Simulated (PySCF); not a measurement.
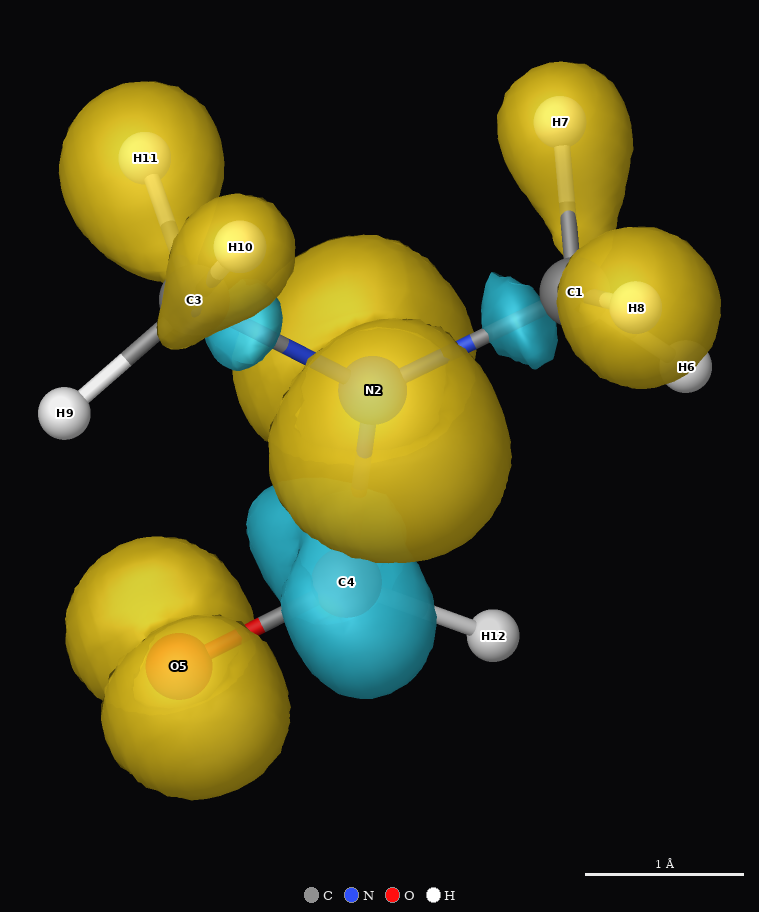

The picture shows: C3H7NO (SMILES C[N+](C)C=O) (charge +1, doublet). Isosurfaces of the spin density (α minus β) at +0.03 (yellow) and −0.03 e/Å³ (cyan), seen at a tilt.

Geometry: PBE0-D3(BJ)/def2-SVP.

The calculation used DFT single point, gas phase, functional PBE0 in PySCF.

```json
{"atom": "C", "x (Å)": "1.3455", "y (Å)": "0.1355", "z (Å)": "0.2362"}
{"atom": "N", "x (Å)": "-0.0570", "y (Å)": "0.1072", "z (Å)": "-0.0378"}
{"atom": "C", "x (Å)": "-0.8382", "y (Å)": "-1.0559", "z (Å)": "0.2487"}
{"atom": "C", "x (Å)": "-0.7018", "y (Å)": "1.2658", "z (Å)": "-0.6032"}
{"atom": "O", "x (Å)": "-1.8649", "y (Å)": "1.2370", "z (Å)": "-0.8557"}
{"atom": "H", "x (Å)": "1.7473", "y (Å)": "1.1501", "z (Å)": "0.1224"}
{"atom": "H", "x (Å)": "1.5374", "y (Å)": "-0.2549", "z (Å)": "1.2504"}
{"atom": "H", "x (Å)": "1.8612", "y (Å)": "-0.5466", "z (Å)": "-0.4700"}
{"atom": "H", "x (Å)": "-1.8226", "y (Å)": "-0.9709", "z (Å)": "-0.2271"}
{"atom": "H", "x (Å)": "-0.2908", "y (Å)": "-1.9574", "z (Å)": "-0.0714"}
{"atom": "H", "x (Å)": "-0.9695", "y (Å)": "-1.1281", "z (Å)": "1.3480"}
{"atom": "H", "x (Å)": "-0.0115", "y (Å)": "2.1194", "z (Å)": "-0.7543"}
```

Q: Describe the spin distribution.

A: The unpaired spin (1 electron) lies mostly on N2 (about 0.6) and O5 (about 0.2), in electrons by Hirshfeld's partition.

Time and hardware: the PySCF run behind this (12 atoms in its input) took 20 s of wall time on one thread of Arm Neoverse V2, with a peak memory of 0.71 GiB. The host was shared, so the time is rough.
